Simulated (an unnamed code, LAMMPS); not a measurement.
# Glassy 63SiO2-23Al2O3-7K2O-7BaO (mol %) (146 atoms): cost and accuracy of settings, part 3 of 3

Aim: see how far forces, energy, pressure and gap of glassy 63SiO2-23Al2O3-7K2O-7BaO (mol %) (146 atoms) move when the settings change, and what each change costs. A setting counts as converged where the r.m.s. difference of forces stays under 1 % of the r.m.s. force.

unnamed code; Kohn-Sham DFT, PBE, PAW (set soft_2), plane waves.

The cell: 27 Si, 20 Al, 6 K, 3 Ba and 90 O. The quench rate of 250 K/ps far exceeds what a furnace or splat quench reaches. The network of bonds at the start is that of the classical potential that made the cell. Only the Γ point is sampled, in a cell whose shortest periodic width is 13 Å. The levels lack spin–orbit coupling.

So far. Step 8 (Accuracy high): Forces differ from the reference by 0.013 meV/Å r.m.s., 0.0017 % of their size, well within a tolerance of 1 %. Step 9 (Cutoff 250 eV): Forces differ from the reference by 133 meV/Å r.m.s., 18 % of their size, far over a tolerance of 1 %; the energy by +1195 meV/atom, the pressure by +2.3 GPa and the gap by -0.099 eV. The setting is coarser than the default on purpose.

### Step 10. What each setting buys

Each row is set against the plane-wave reference (Kohn-Sham DFT, PBE, PAW (set soft_2), plane waves; r.m.s. force component 0.758 eV/Å). Energies are set beside the reference only for runs with its functional, potentials and electron count. The program adds a Pulay correction for the finite basis to its stress, so pressure follows the cutoff otherwise than in a code without one. Times are for 4 threads of Arm Neoverse N1, shared host. The reference's time includes grids, which some other runs skip.

```csv
run,"Δ force, r.m.s. (meV/Å)",share of r.m.s. force (%),Δ energy (meV/atom),Δ pressure (GPa),Δ gap (eV),cycles,time,host memory (GiB)
reference,-,-,-,-,-,9,2.1 min,3.1
dispersion D3(BJ)+ATM,8.58,1.13,-,-1.78,0,9,2.1 min,3.1
functional r2SCAN (500 eV),122,16.0,-,-4.49,0.527,9,3.8 min,5.9
"charge -1 (smearing 0.025 eV, spin polarised)",79.7,10.5,-,-,-,15,5 min,5.2
functional revPBE,43.1,5.68,-,2.56,0.175,9,2.1 min,3.1
accuracy high,0.013,0.0017,0,0,0,12,2.3 min,3.1
cutoff 250 eV,133,17.5,1195,2.28,-0.0986,11,72 s,1.6
```

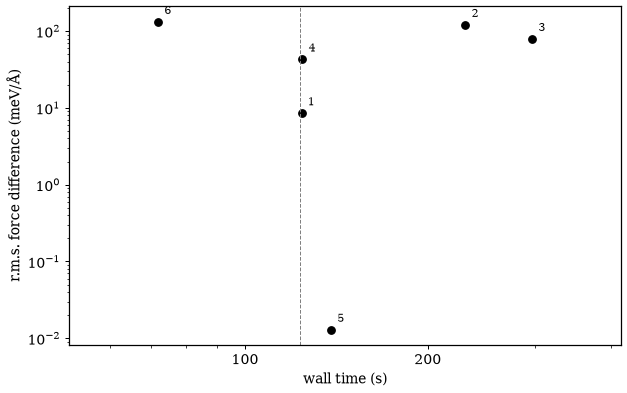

Force difference from the reference against wall time; the dashed line marks the reference's time. Points: 1 dispersion D3(BJ)+ATM; 2 functional r2SCAN (500 eV); 3 charge -1 (smearing 0.025 eV, spin polarised); 4 functional revPBE; 5 accuracy high; 6 cutoff 250 eV.

### Step 11. What the reference run shows

With the settings judged, the reference run is read for its physics.

Neighbours are counted within 2.08 Å (O-Si), 2.19 Å (O-Al), 3.33 Å (O-K), 3.43 Å (O-Ba).

Length of the force by element and coordination:

```csv
element,coordination,atoms,mean length of the force (eV/Å),spread,least,most
Al,all,20,0.959,0.421,0.359,1.82
Ba,all,3,0.662,0.188,0.399,0.828
Ba,6,1,0.828,0,0.828,0.828
Ba,8,2,0.579,0.180,0.399,0.759
K,all,6,0.357,0.199,0.165,0.655
K,4,1,0.655,0,0.655,0.655
K,5,1,0.224,0,0.224,0.224
K,6,1,0.607,0,0.607,0.607
K,8,1,0.188,0,0.188,0.188
K,9,1,0.306,0,0.306,0.306
K,11,1,0.165,0,0.165,0.165
O,all,90,1.24,0.55,0.128,2.94
O,2,32,1.16,0.507,0.328,2.35
O,3,44,1.28,0.531,0.128,2.94
O,4,13,1.29,0.694,0.516,2.86
O,5,1,1.38,0,1.38,1.38
Si,all,27,1.40,0.552,0.410,2.18
```

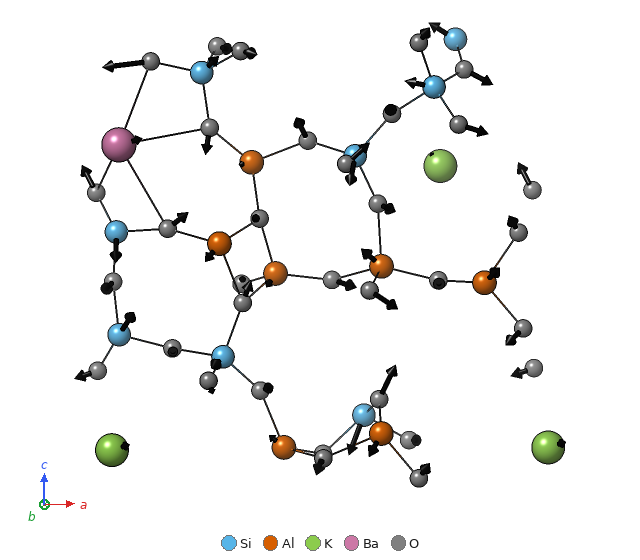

Forces as arrows; the longest in the cell is 2.94 eV/Å. Drawn is a slice 4 Å thick, seen along the normal of the ac plane. Bonds to atoms that aren't drawn are left out.

Löwdin charges by element and coordination (they lack the spilled electrons, 0.061 e an atom on average):

```csv
element,coordination,atoms,mean charge (e),spread,least,most
Al,all,20,1.36,0.0379,1.29,1.42
Ba,all,3,1.91,0.0207,1.89,1.94
Ba,6,1,1.94,0,1.94,1.94
Ba,8,2,1.90,0.0046,1.89,1.90
K,all,6,0.895,0.0121,0.872,0.907
K,4,1,0.890,0,0.890,0.890
K,5,1,0.907,0,0.907,0.907
K,6,1,0.902,0,0.902,0.902
K,8,1,0.872,0,0.872,0.872
K,9,1,0.905,0,0.905,0.905
K,11,1,0.899,0,0.899,0.899
O,all,90,-0.848,0.0509,-1.01,-0.761
O,2,32,-0.819,0.0296,-0.865,-0.761
O,3,44,-0.859,0.0484,-0.999,-0.768
O,4,13,-0.877,0.065,-1.01,-0.796
O,5,1,-0.911,0,-0.911,-0.911
Si,all,27,1.74,0.0347,1.66,1.80
```

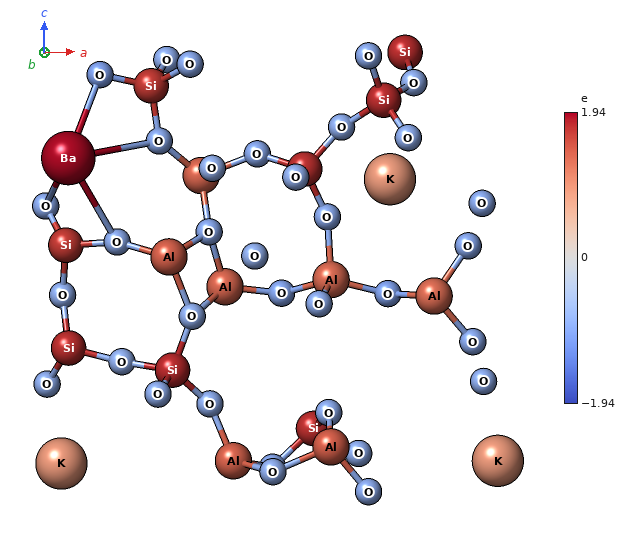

Atoms coloured by Löwdin charge. Drawn is a slice 4 Å thick, seen along the normal of the ac plane. Bonds to atoms that aren't drawn are left out.

Density of states as counts of states in windows of 1 eV (from the Fermi level), total and the larger projections:

```csv
from (eV),to (eV),total,O p,Si p,K p
-14,-13,11.9,0.1,0.0,11.5
-13,-12,40.3,0.6,0.1,23.3
-12,-11,3.5,1.2,0.1,0.3
-11,-10,5.3,3.6,0.3,0.0
-10,-9,14.9,10.2,0.9,0.0
-9,-8,19.4,13.8,1.5,0.0
-8,-7,34.4,25.9,3.9,0.0
-7,-6,46.3,35.9,4.9,0.0
-6,-5,60.1,48.4,4.8,0.1
-5,-4,78.8,68.2,3.2,0.1
-4,-3,90.6,82.5,2.3,0.1
-3,-2,101.0,94.7,1.6,0.1
-2,-1,75.5,72.1,0.8,0.1
-1,0,11.3,10.8,0.1,0.0
0,1,0.8,0.7,0.0,0.0
1,2,0.0,0.0,0.0,0.0
2,3,0.3,0.0,0.0,0.0
3,4,5.8,0.2,0.2,0.0
4,5,21.0,1.2,1.6,0.0
```

With fixed occupations the program's Fermi level is the highest filled level; weight inside the gap is the broadening of levels at its edges.

Between -26 and -14 eV lie 180 more states.

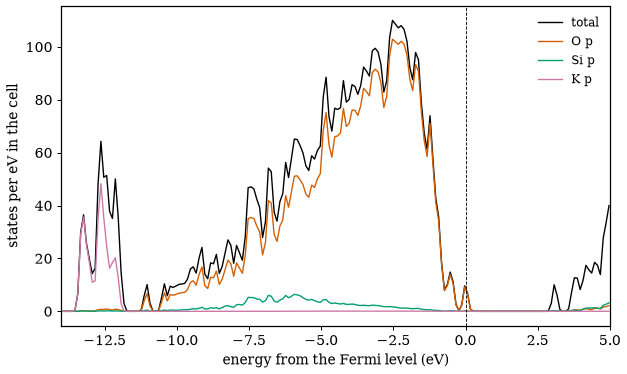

Total and projected density of states, with the broadening of the input.

The levels nearest the highest filled one (over half full), pooled over k-points and spins:

```csv
level less the highest filled one (eV),occupation
-0.959,2
-0.930,2
-0.811,2
-0.584,2
-0.458,2
0,2
3.09,0
3.74,0
3.89,0
4.11,0
4.21,0
4.34,0
```

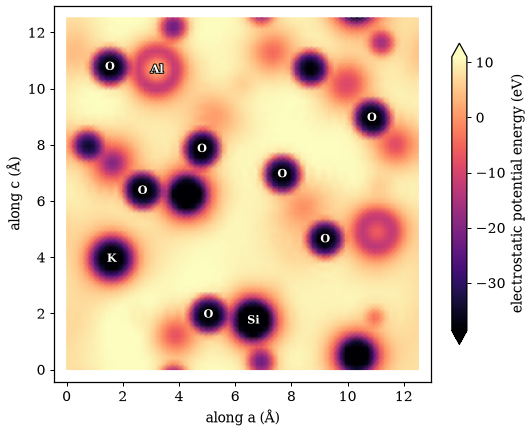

Electrostatic potential energy in the ac plane at fractional y = 0.178, with atoms of Si and Al and K and O within 0.2 Å of it. With pseudopotentials it is smooth inside the atoms' cores, unlike the true potential. The map starts off the cell's origin, so that atoms lie inside it.

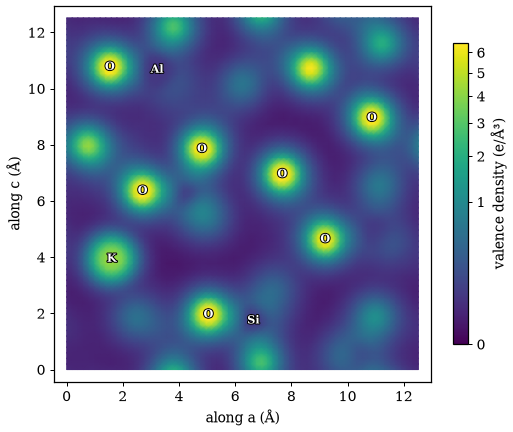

Valence density in the ac plane at fractional y = 0.178, with atoms of Si and Al and K and O within 0.2 Å of it. It is the smooth field of the valence electrons, not physical close to the nuclei. The map starts off the cell's origin, so that atoms lie inside it. The colour scale is stretched toward low values.

Mean Löwdin charges: Al +1.36, Ba +1.91, K +0.90, O -0.85, Si +1.74 e (they miss 1.1 % of the electrons, so they add up to more than the cell's charge).

### Step 12. Local order

These statistics describe the geometry on which the runs were made.

Density 2.86 g/cm³, 13.44 Å³ an atom.

Pair distribution functions g(r), in bins of 0.2 Å:

```csv
r (Å),total,O-O,O-Si,O-Al,O-K,O-Ba,Si-Si
1.50,1.43,0.00,6.25,0.00,0.00,0.00,0.00
1.70,3.11,0.00,7.17,8.74,0.00,0.00,0.00
1.90,0.41,0.00,0.00,2.40,0.00,0.00,0.00
2.10,0.02,0.00,0.00,0.11,0.00,0.00,0.00
2.30,0.03,0.04,0.00,0.09,0.00,0.00,0.00
2.50,0.83,2.07,0.00,0.00,0.67,0.00,0.00
2.70,1.61,3.83,0.00,0.11,1.79,1.56,0.00
2.90,0.99,1.50,0.19,0.15,2.74,3.41,0.99
3.10,1.17,0.95,0.30,0.54,1.82,1.18,4.44
3.30,0.88,0.45,0.80,1.08,0.66,1.06,1.02
3.50,0.95,0.83,1.17,1.16,1.28,0.69,0.36
3.70,0.83,0.45,1.36,1.03,0.42,1.06,0.47
3.90,1.08,0.66,1.71,1.22,1.05,0.76,0.86
4.10,1.23,0.60,2.02,1.88,1.11,0.68,0.52
4.30,1.09,0.73,1.40,1.99,0.40,1.11,0.35
4.50,0.91,0.98,0.86,0.94,0.56,0.87,1.28
4.70,0.94,1.17,0.67,0.77,1.19,0.65,0.87
4.90,1.10,1.56,0.61,0.58,1.21,1.56,1.43
5.10,1.08,1.42,0.74,0.72,1.40,1.43,1.47
5.30,0.97,1.26,0.77,0.67,0.87,1.44,0.92
5.50,0.98,1.05,0.88,0.92,0.95,0.87,1.06
5.70,0.91,0.90,0.97,0.87,0.93,0.54,0.92
5.90,0.87,0.67,0.87,1.06,1.11,0.83,0.49
6.10,0.97,0.81,1.23,1.01,0.89,0.63,1.27
```

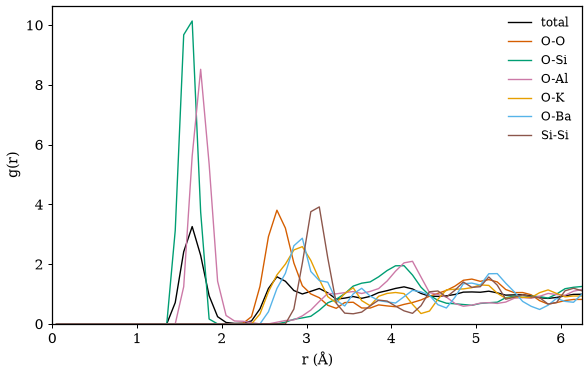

Pair distribution functions, lightly smoothed.

Bonds by pair of elements; cutoffs follow the first minimum of g(r), held within bounds set by covalent radii, and pairs that aren't listed don't count as bonded:

```csv
pair A-B,cutoff (Å),bonds,mean length (Å),spread (Å),shortest (Å),B about A,A about B
O-Si,2.08,108,1.61,0.04,1.53,1.2,4
O-Al,2.19,80,1.76,0.074,1.64,0.889,4
O-K,3.33,43,2.91,0.198,2.51,0.478,7.17
O-Ba,3.43,22,2.99,0.196,2.70,0.244,7.33
```

How many atoms have how many bonded neighbours:

```csv
element,mean,2,3,4,5,6,8,9,11
Al,4,0,0,20,0,0,0,0,0
Ba,7.33,0,0,0,0,1,2,0,0
K,7.17,0,0,1,1,1,1,1,1
O,2.81,32,44,13,1,0,0,0,0
Si,4,0,0,27,0,0,0,0,0
```

Bond angles, per cent of each kind in bins of 5°:

```csv
angle (°),O-Si-O,O-Al-O,O-Ba-O,Al-O-Si
45–50,0.0,0.0,7.0,0.0
50–55,0.0,0.0,5.6,0.0
55–60,0.0,0.0,2.8,0.0
60–65,0.0,0.0,2.8,0.0
65–70,0.0,0.0,2.8,0.0
70–75,0.0,0.0,8.5,0.0
75–80,0.0,0.0,8.5,0.0
80–85,0.0,0.0,4.2,0.0
85–90,0.0,1.7,5.6,0.0
90–95,1.8,1.7,2.8,0.0
95–100,4.9,14.2,1.4,0.0
100–105,16.0,19.2,2.8,0.0
105–110,32.1,22.5,9.9,3.6
110–115,27.2,17.5,1.4,5.5
115–120,13.0,10.0,2.8,12.7
120–125,4.3,5.8,4.2,7.3
125–130,0.0,4.2,5.6,7.3
130–135,0.6,1.7,4.2,7.3
135–140,0.0,0.8,0.0,9.1
140–145,0.0,0.8,5.6,7.3
145–150,0.0,0.0,5.6,5.5
150–155,0.0,0.0,1.4,7.3
155–160,0.0,0.0,2.8,1.8
160–165,0.0,0.0,1.4,9.1
165–170,0.0,0.0,0.0,7.3
170–175,0.0,0.0,0.0,7.3
175–180,0.0,0.0,0.0,1.8
```

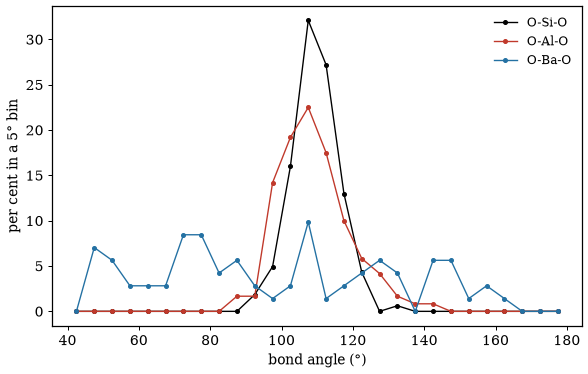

Distributions of the most common bond angles.

Bond angles (no mean is given where the spread exceeds 20°):

```csv
angle,count,mean (°),spread (°)
O-Si-O,162,109,6.2
O-Al-O,120,109,9.9
O-Ba-O,71,-,-
Al-O-Si,55,140,20
```

Oxygen atoms by the number of network formers (Si, P, Ge, B, Al, As, Ga) bound to them:

```csv
network formers bound to O,O atoms,per cent
0,0,0
1,3,3.3
2,76,84.4
3,11,12.2
```

Network units: each former by its oxygen neighbours and how many of them bridge to another former:

```csv
former,O neighbours,bridging O,atoms
Si,4,3,3
Si,4,4,24
Al,4,4,20
```

Bond length by coordination (bonds to H left out):

```csv
element,coordination,atoms,mean bond length (Å)
Ba,6,1,2.89
Ba,8,2,3.03
K,4,1,2.88
K,5,1,2.70
K,6,1,2.80
K,8,1,2.94
K,9,1,2.97
K,11,1,3.01
O,2,32,1.63
O,3,44,2.05
O,4,13,2.26
O,5,1,2.50
```

Rings of the network by King's shortest-path rule, up to 12 atoms, one path for each pair of neighbours; H, halogens, alkali and alkaline-earth atoms are left out, and the last column divides by all other atoms, bonded or not:

```csv
ring size (atoms),rings,per network atom
4,1,0.007
6,8,0.058
8,16,0.117
10,26,0.19
12,38,0.277
```

First main peaks of g(r), for some of the pairs, lie near 2.7 Å (O-O), 1.6 Å (O-Si), 1.8 Å (O-Al), 3.0 Å (O-K), 2.9 Å (O-Ba) and 3.1 Å (Si-Si). Counting bonds as in the table, all Al atoms have 4, 67 % of Ba atoms have 8 and 49 % of O atoms have 3 bonded neighbours. The O-Si-O angle averages 109° with a spread of 6°. 84 % of the oxygens bridge two formers (Si and Al) and 3 % are non-bridging; 12 % join three. The commonest Si unit has 4 oxygens, 4 of them shared with other formers (24 of 27 atoms). Rings of 12 atoms are the most common (43 % of those counted); sizes run from 4 to 12, where the search stops.

Local excerpt of 12 atoms (numbers count through the whole input) about O98, which has 4 bonded neighbours where the commonest count for O is 3; x, y, z are measured from there.

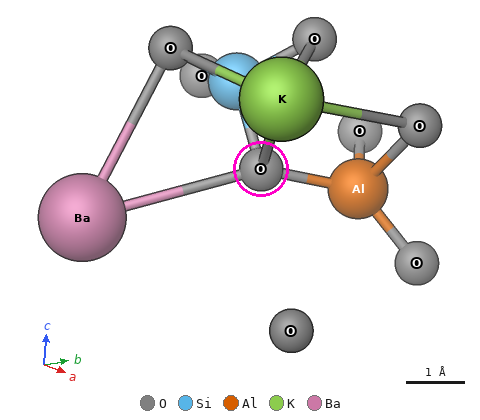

The atoms of the table, within 3.3 Å (arrows a, b, c point along x, y, z); some may hide others; the central atom is ringed.

```csv
atom,x,y,z,distance (Å),bonds,Löwdin charge (e),Fx,Fy,Fz (eV/Å)
O98,0.00,0.00,0.00,0.00,4,-0.88,0.47,-0.86,-0.99
Si7,-0.95,0.08,1.33,1.64,4,1.70,0.32,0.40,-0.25
Al31,0.78,1.59,-0.33,1.80,4,1.40,-1.07,-0.01,1.47
O125,0.03,0.94,2.27,2.45,3,-0.80,-0.47,-0.13,1.30
O63,-2.40,0.53,0.98,2.65,2,-0.84,-1.11,1.01,-0.63
O94,-0.50,2.63,0.24,2.69,2,-0.84,0.22,0.15,-0.32
O107,-1.13,-1.36,2.06,2.71,4,-0.82,0.88,-0.79,0.18
O91,2.03,1.80,1.14,2.95,4,-0.82,0.46,0.04,-0.73
K53,1.85,-1.28,1.94,2.97,11,0.90,-0.09,0.09,-0.11
O105,2.01,-0.72,-2.30,3.14,2,-0.80,-0.24,1.17,0.94
O101,1.69,2.31,-1.52,3.24,2,-0.84,0.01,-0.46,0.08
Ba55,-1.52,-2.71,-0.98,3.25,8,1.89,0.12,0.01,-0.38
```

The column of bonds counts only the pairs O-Si within 2.08 Å, O-Al within 2.19 Å, O-K within 3.33 Å, O-Ba within 3.43 Å; other neighbours, such as metal atoms beside each other in a compound, aren't counted, and periodic images can show an atom twice.

### Step 13. Outcome

* free energy per atom: -727.6149 eV/atom
* pressure: 8.066 GPa
* r.m.s. force component: 0.7579 eV/Å
* gap (highest filled to lowest empty level): 3.091 eV
* wall time of the 7 DFT runs: 18 min

In words: Tightening the reference moves its forces by 0.0017 % with the preset high at the same cutoff, within the tolerance. No finished run tests a higher cutoff or a denser k-mesh on its own, so convergence there is open. Of the other numerical variants, cutoff 250 eV (18 %) lies over 1 %. Among the changes of functional, dispersion, potentials or spin set against this reference, functional r2SCAN (500 eV) moves the forces most, by 122 meV/Å r.m.s. (16 %).

In the run with charge -1 (smearing 0.025 eV, spin polarised): the moment of 0.72 μB falls short of a whole electron because smearing spreads the odd electron over both spins. In the reference run: filled and empty levels are parted by 3.09 eV (at Γ alone); a semilocal functional tends to put such gaps too low. In a disordered cell it changes from sample to sample, and tail or defect levels can set it. Counting bonds as in the table, all Al atoms have 4, 67 % of Ba atoms have 8 and 49 % of O atoms have 3 bonded neighbours. 84 % of the oxygens bridge two formers (Si and Al) and 3 % are non-bridging; 12 % join three.

**Limits.** The geometry was minimised with a classical potential after classical dynamics and isn't relaxed at this level: its force components are 0.76 eV/Å r.m.s. The classical run held zero pressure, yet DFT finds 8.1 GPa in this frame, which points to a density or bond lengths far off those of this functional. Charged cells carry a uniform neutralising background, with no correction for images.

[Logs are printed without paths, hosts, clocks, repeated set-up lines and the standing remarks that a program may print on its own settings, such as how far it seeks lower states.]

[Hosts, paths, dates, database ids (printed as entryN), source tags and the programs' standing remarks are cut or masked in the printed files.]
